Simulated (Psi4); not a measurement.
# C2H4N+ (SMILES CC#[NH+]): a chain of runs

Wanted: a structure relaxation (singlet C2H4N+, B97-3c/def2-mTZVP), then the energy (doublet [C2H4N]2+, UB97-3c/def2-mTZVP), then a geometry optimisation (doublet [C2H4N]2+, UB97-3c/def2-mTZVP), then the energy (singlet C2H4N+, B97-3c/def2-mTZVP) of C2H4N. 

The calculation is run with Psi4 1.11.

## (1) The system as given

C2H4N+ has 7 atoms, charge +1, and is taken as a singlet. As SMILES, `CC#[NH+]`. The coordinates come from a GFN2-xTB relaxation. The run starts from this shape.

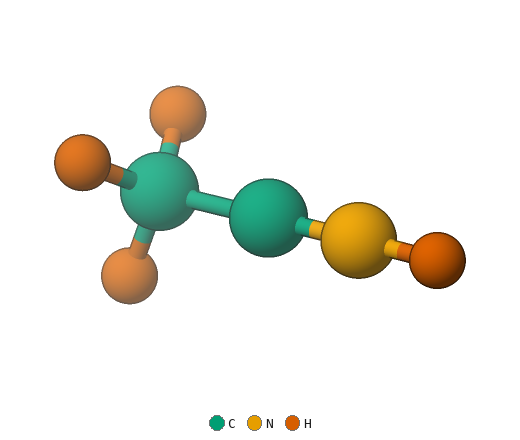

Viewed from a chosen angle; carbon teal, nitrogen amber, hydrogen orange.

## (2) A structure relaxation at B97-3c/def2-mTZVP (density fitting) (run 1)

The input, calc.dat:

```
memory 1600 MB

molecule {
  1 1
  C     -0.685640     0.519420    -0.277750
  C      0.367920    -0.273690     0.149730
  N      1.239250    -0.933880     0.500800
  H     -1.494910    -0.109310    -0.664790
  H     -0.352000     1.194970    -1.072680
  H     -1.070300     1.117170     0.555560
  H      1.995680    -1.514690     0.809120
}

set reference rks

e, wfn = optimize("b97-3c", return_wfn=True)
```

Run with:

```bash
$ psi4 calc.dat calc.out -n 1
```

calc.out:

```text
[...]
  Running in c1 symmetry.
[...]
  Nuclear repulsion =   66.184252515091089
[...]
  Multiplicity = 1
[...]
  Nalpha       = 11
  Nbeta        = 11
[...]
    Number of basis functions: 69
[...]
   @DF-RKS iter   1:  -132.72028677570833    8.46111e-02   1.16369e-02 ADIIS/DIIS
[...]
   @DF-RKS iter   7:  -132.99937121873148   -3.97904e-12   5.64115e-09 DIIS
[...]
    Orbital Energies [Eh]
    ---------------------
    Doubly Occupied:
       1A    -14.309636     2A    -10.259999     3A    -10.157555
       4A     -1.161615     5A     -0.960749     6A     -0.859409
       7A     -0.692930     8A     -0.658465     9A     -0.658459
      10A     -0.582872    11A     -0.582869
[...]
  @DF-RKS Final Energy:  -132.99937121873148
   => Energetics <=
    Nuclear Repulsion Energy =             65.8131909347125514
    One-Electron Energy =                -302.4085991483249813
    Two-Electron Energy =                 122.4378644258018909
    DFT Exchange-Correlation Energy =     -18.8127602941792169
    Empirical Dispersion Energy =          -0.0290671367417421
    VV10 Nonlocal Energy =                  0.0000000000000000
    Total Energy =                       -132.9993712187314827
[...]
 Multipole Moments:
 ------------------------------------------------------------------------------------
     Multipole            Electronic (a.u.)      Nuclear  (a.u.)        Total (a.u.)
 ------------------------------------------------------------------------------------
 L = 1.  Multiply by 2.5417464519 to convert [e a0] to [Debye]
 Dipole X            :          2.2010096           -1.9979093            0.2031003
 Dipole Y            :         -1.6621983            1.5065944           -0.1556039
 Dipole Z            :          0.8913635           -0.8079429            0.0834206
 Magnitude           :                                                    0.2691121
[...]
  -Total Gradient:
     Atom            X                  Y                   Z
    ------   -----------------  -----------------  -----------------
       1        0.000099730928    -0.000083017667     0.000030478751
       2       -0.000027940264     0.000003587678     0.000035075747
       3       -0.000004880714     0.000076981019    -0.000064292425
       4       -0.000001586147     0.000023422678    -0.000002703759
       5       -0.000031600290     0.000007523526     0.000002202664
       6       -0.000016282661     0.000009749630    -0.000022423819
       7       -0.000026520912    -0.000029690249     0.000016227846
[...]
```

Standard output:

```text
Interior angle of 179.6 for bend B([0, 2, 6]) can't work in good torsion
Interior angle of 179.6 for bend B([0, 2, 6]) can't work in good torsion
Interior angle of 179.6 for bend B([0, 2, 6]) can't work in good torsion
Optimizer: Optimization complete!
```

Run time: 14 s. Hardware: 1 thread of AMD EPYC 9R45 (Zen 5), shared host; peak memory 0.53 GiB.

Step by step:

```tsv
step	energy from the first frame kept (eV)	largest force (eV/Å)
0	0.0000	1.8041
1	-0.0203	0.4012
2	-0.0222	0.0660
3	-0.0222	0.0069
```

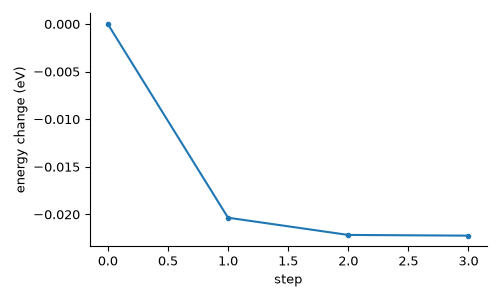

Energy along the run.

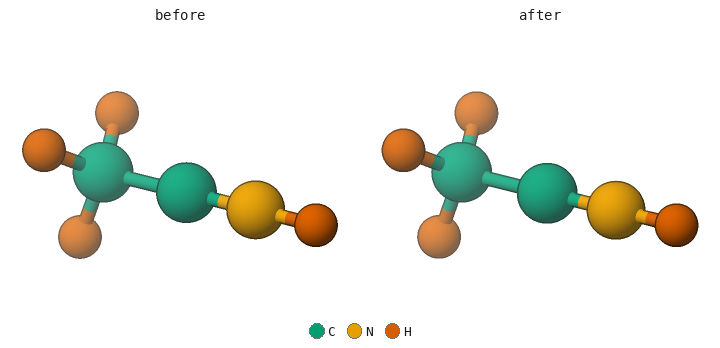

Before and after, at one scale.

After the run. Bond lengths: C1–C2 1.420 Å, C2–N3 1.143 Å, C1–H4 1.091 Å, C1–H5 1.091 Å, C1–H6 1.091 Å, N3–H7 1.005 Å. Angles: C1–C2–N3 180.0°, C2–C1–H4 109.6°, C2–C1–H5 109.6°, C2–C1–H6 109.6°, C2–N3–H7 179.8°, H4–C1–H5 109.4°, H4–C1–H6 109.4°, H5–C1–H6 109.4°.

## (3) Doublet [C2H4N]2+: a single-point energy at UB97-3c/def2-mTZVP (density fitting) (run 2)

The input, job.dat:

```
memory 1.6 GB

molecule system {
  2 2
  C     -1.32473014     1.00487321    -0.53657828
  C      0.71270265    -0.53425581     0.28879362
  N      2.35269580    -1.77271050     0.95173411
  H     -2.84033962    -0.18807499    -1.26227091
  H     -0.67463034     2.26823260    -2.02925972
  H     -2.03100394     2.12146513     1.04494674
  H      3.79213420    -2.86549755     1.53745094
  units au
  symmetry c1
}

set {
  reference uks
}

energy_value, wavefunction = energy("b97-3c", return_wfn=True)
```

Run with:

```bash
$ psi4 job.dat job.out -n 1
```

job.out:

```text
[...]
  Running in c1 symmetry.
[...]
  Nuclear repulsion =   65.813185980883659
[...]
  Multiplicity = 2
[...]
  Nalpha       = 11
  Nbeta        = 10
[...]
    Number of basis functions: 69
[...]
   @DF-UKS iter   1:  -132.09481176289077    6.88750e-01   8.90748e-03 ADIIS/DIIS
[...]
   @DF-UKS iter  21:  -132.27438377232531   -2.96626e-09   3.34268e-07 DIIS
[...]
   @S^2 Observed:                7.577598260E-01
[...]
    Orbital Energies [Eh]
    ---------------------
    Alpha Occupied:
       1A    -14.656735     2A    -10.585055     3A    -10.477418
       4A     -1.500177     5A     -1.272179     6A     -1.163393
       7A     -1.001129     8A     -0.985767     9A     -0.958757
      10A     -0.918755    11A     -0.885399
    Alpha Virtual:
      12A     -0.602190    13A     -0.583546    14A     -0.433078
      15A     -0.381100    16A     -0.337717    17A     -0.329729
      18A     -0.315931    19A     -0.290005    20A     -0.233853
      21A     -0.229526    22A     -0.213357    23A     -0.160212
      24A     -0.157606    25A     -0.050924    26A     -0.030620
[...]
  @DF-UKS Final Energy:  -132.27438377232531
   => Energetics <=
    Nuclear Repulsion Energy =             65.8131859808836595
    One-Electron Energy =                -295.2258863396077686
    Two-Electron Energy =                 115.6116609305794611
    DFT Exchange-Correlation Energy =     -18.4442772077281631
    Empirical Dispersion Energy =          -0.0290671364524779
    VV10 Nonlocal Energy =                  0.0000000000000000
    Total Energy =                       -132.2743837723253080
[...]
 Multipole Moments:
 ------------------------------------------------------------------------------------
     Multipole            Electronic (a.u.)      Nuclear  (a.u.)        Total (a.u.)
 ------------------------------------------------------------------------------------
 L = 1.  Multiply by 2.5417464519 to convert [e a0] to [Debye]
 Dipole X            :          1.8243280           -1.9979096           -0.1735816
 Dipole Y            :         -1.4120386            1.5065946            0.0945560
 Dipole Z            :          0.6274482           -0.8079432           -0.1804950
 Magnitude           :                                                    0.2676749
[...]
```

Wall time 11 s (1 thread of AMD EPYC 9R45 (Zen 5), shared host); peak memory 0.49 GiB.

## (4) Doublet [C2H4N]2+: a geometry optimisation at UB97-3c/def2-mTZVP (density fitting) (run 3)

The input, job.in:

```
memory 1600 mb

molecule geom {
  2 2
  C     -0.701017     0.531756    -0.283945
  C      0.377146    -0.282716     0.152823
  N      1.244993    -0.938078     0.503636
  H     -1.503043    -0.099525    -0.667965
  H     -0.356999     1.200297    -1.073838
  H     -1.074761     1.122631     0.552962
  H      2.006711    -1.516356     0.813584
  units angstrom
  symmetry c1
}

set {
  reference uks
}

energy_value, wavefunction = optimize("b97-3c", return_wfn=True)
print_variables()
```

Run with:

```bash
$ psi4 -i job.in -o job.out -n 1
```

job.out:

```text
[...]
  Running in c1 symmetry.
[...]
  Nuclear repulsion =   65.813185968562465
[...]
  Multiplicity = 2
[...]
  Nalpha       = 11
  Nbeta        = 10
[...]
    Number of basis functions: 69
[...]
   @DF-UKS iter   1:  -132.09481176393894    6.88750e-01   8.90748e-03 DIIS/ADIIS
[...]
   @DF-UKS iter   7:  -132.29705413288005   -8.24230e-13   3.96157e-09 DIIS
[...]
   @S^2 Observed:                7.604896870E-01
[...]
  @DF-UKS Final Energy:  -132.29705413288005
   => Energetics <=
    Nuclear Repulsion Energy =             64.8657608720091758
    One-Electron Energy =                -293.8031339435619316
    Two-Electron Energy =                 115.0413643779592689
    DFT Exchange-Correlation Energy =     -18.3740275499331922
    Empirical Dispersion Energy =          -0.0270178893533588
    VV10 Nonlocal Energy =                  0.0000000000000000
    Total Energy =                       -132.2970541328800493
[...]
 Multipole Moments:
 ------------------------------------------------------------------------------------
     Multipole            Electronic (a.u.)      Nuclear  (a.u.)        Total (a.u.)
 ------------------------------------------------------------------------------------
 L = 1.  Multiply by 2.5417464519 to convert [e a0] to [Debye]
 Dipole X            :          1.5250507           -2.1867442           -0.6616935
 Dipole Y            :         -1.1829960            1.5527797            0.3697836
 Dipole Z            :          0.5247123           -1.2120558           -0.6873436
 Magnitude           :                                                    1.0232397
[...]
  -Total Gradient:
     Atom            X                  Y                   Z
    ------   -----------------  -----------------  -----------------
       1        0.000033320562     0.000011130016    -0.000027711637
       2       -0.000083167210    -0.000022938865     0.000029500539
       3        0.000043995580     0.000005600740    -0.000049180999
       4       -0.000001145062     0.000013017265     0.000001593101
       5       -0.000008358158    -0.000002121606     0.000005900544
       6        0.000006454871    -0.000004595246     0.000014262020
       7        0.000004116908     0.000005764463     0.000032125829
[...]
```

The script printed:

```text
Interior angle of 179.9 for bend B([0, 2, 6]) can't work in good torsion
Interior angle of 179.9 for bend B([0, 2, 6]) can't work in good torsion
Interior angle of 179.9 for bend B([0, 2, 6]) can't work in good torsion
Optimizer: Optimization complete!
```

Run time: 51 s. Hardware: 1 thread of AMD EPYC 9R45 (Zen 5), shared host; peak memory 0.53 GiB.

The path in brief:

```tsv
step	energy from the first frame kept (eV)	largest force (eV/Å)
0	0.0000	4.7793
1	-0.4390	1.9876
2	-0.5804	1.3733
3	-0.6110	0.9119
4	-0.6167	0.0904
5	-0.6168	0.0226
6	-0.6169	0.0237
7	-0.6169	0.0077
8	-0.6169	0.0047
```

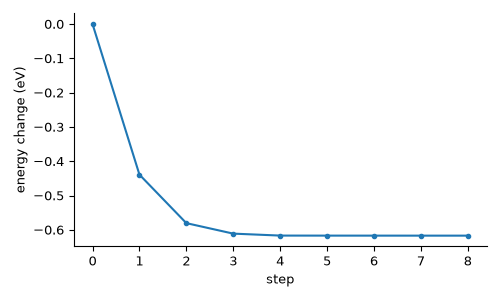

Energy along the run.

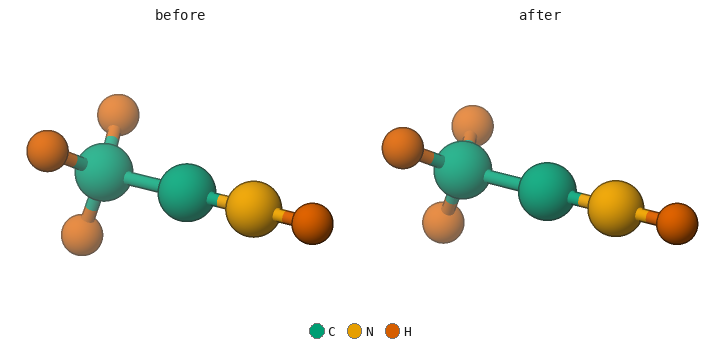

Before and after, at one scale.

After the run. Bond lengths: C1–C2 1.399 Å, C2–N3 1.157 Å, C1–H4 1.181 Å, C1–H5 1.181 Å, C1–H6 1.097 Å, N3–H7 1.036 Å. Angles: C1–C2–N3 177.8°, C2–C1–H4 114.3°, C2–C1–H5 114.2°, C2–C1–H6 117.2°, C2–N3–H7 179.9°, H4–C1–H5 74.6°, H4–C1–H6 114.7°, H5–C1–H6 114.8°.

## (5) A single-point energy at B97-3c/def2-mTZVP (density fitting) (run 4)

The input, job.dat:

```
memory 1600 mb

molecule {
  1 1
  C     -0.693311     0.550213    -0.205198
  C      0.374211    -0.283623     0.143906
  N      1.255399    -0.956659     0.474827
  H     -1.487598     0.048502    -0.920259
  H     -0.564874     1.091833    -1.246291
  H     -1.120839     1.174946     0.588220
  H      2.043822    -1.559026     0.771917
  symmetry c1
}


e_tot, wfn = energy('b97-3c', return_wfn=True)
```

Run with:

```bash
$ psi4 -n 1 job.dat job.out
```

job.out:

```text
[...]
  Running in c1 symmetry.
[...]
  Nuclear repulsion =   64.865754161743709
[...]
  Multiplicity = 1
[...]
  Nalpha       = 11
  Nbeta        = 11
[...]
    Number of basis functions: 69
[...]
   @DF-RKS iter   1:  -132.69171364934377    5.56640e-02   1.13980e-02 DIIS/ADIIS
[...]
   @DF-RKS iter   9:  -132.96604473166931   -4.29768e-08   8.15669e-07 DIIS
[...]
    Orbital Energies [Eh]
    ---------------------
    Doubly Occupied:
       1A    -14.306431     2A    -10.258032     3A    -10.172758
       4A     -1.148552     5A     -0.954838     6A     -0.843920
       7A     -0.716215     8A     -0.665518     9A     -0.628652
      10A     -0.588093    11A     -0.529878
[...]
  @DF-RKS Final Energy:  -132.96604473166931
   => Energetics <=
    Nuclear Repulsion Energy =             64.8657541617437090
    One-Electron Energy =                -300.6537639802552349
    Two-Electron Energy =                 121.5746118555465500
    DFT Exchange-Correlation Energy =     -18.7256288884352173
    Empirical Dispersion Energy =          -0.0270178802691559
    VV10 Nonlocal Energy =                  0.0000000000000000
    Total Energy =                       -132.9660447316693137
[...]
 Multipole Moments:
 ------------------------------------------------------------------------------------
     Multipole            Electronic (a.u.)      Nuclear  (a.u.)        Total (a.u.)
 ------------------------------------------------------------------------------------
 L = 1.  Multiply by 2.5417464519 to convert [e a0] to [Debye]
 Dipole X            :          2.2594891           -2.1867429            0.0727462
 Dipole Y            :         -1.6695998            1.5527794           -0.1168204
 Dipole Z            :          1.0427085           -1.2120565           -0.1693480
 Magnitude           :                                                    0.2182149
[...]
```

Wall time 5.4 s (1 thread of AMD EPYC 9R45 (Zen 5), shared host); peak memory 0.49 GiB.

## (6) Results

```
                                                                 quantity          value
                        run 1, B97-3c/def2-mTZVP: total energy at the end  -132.99937 Eh
                                    run 1, B97-3c/def2-mTZVP: HOMO energy      -15.86 eV
                                    run 1, B97-3c/def2-mTZVP: LUMO energy       -7.85 eV
                                  run 1, B97-3c/def2-mTZVP: HOMO–LUMO gap        8.02 eV
                                   doublet [C2H4N]2+, run 2: total energy  -132.27438 Eh
             doublet [C2H4N]2+, run 2: HOMO energy (highest over α and β)      -23.72 eV
              doublet [C2H4N]2+, run 2: LUMO energy (lowest over α and β)      -23.60 eV
                                           doublet [C2H4N]2+, run 2: ⟨S²⟩          0.758
                        doublet [C2H4N]2+, run 3: total energy at the end  -132.29705 Eh
             doublet [C2H4N]2+, run 3: HOMO energy (highest over α and β)      -23.41 eV
              doublet [C2H4N]2+, run 3: LUMO energy (lowest over α and β)      -21.97 eV
                                           doublet [C2H4N]2+, run 3: ⟨S²⟩          0.760
                                   run 4, B97-3c/def2-mTZVP: total energy  -132.96604 Eh
                                    run 4, B97-3c/def2-mTZVP: HOMO energy      -14.42 eV
                                    run 4, B97-3c/def2-mTZVP: LUMO energy       -8.08 eV
                                  run 4, B97-3c/def2-mTZVP: HOMO–LUMO gap        6.34 eV
adiabatic ionisation energy (to the doublet dication, no zero-point term)      19.111 eV
```

In words: The adiabatic ionisation energy (to the doublet dication, no zero-point term) is 19.11 eV (1844 kJ/mol). The optimisation (run 1, B97-3c/def2-mTZVP) took 4 steps and changed the energy by -0.022 eV. The optimisation (doublet [C2H4N]2+, run 3) took 9 steps and changed the energy by -0.617 eV.
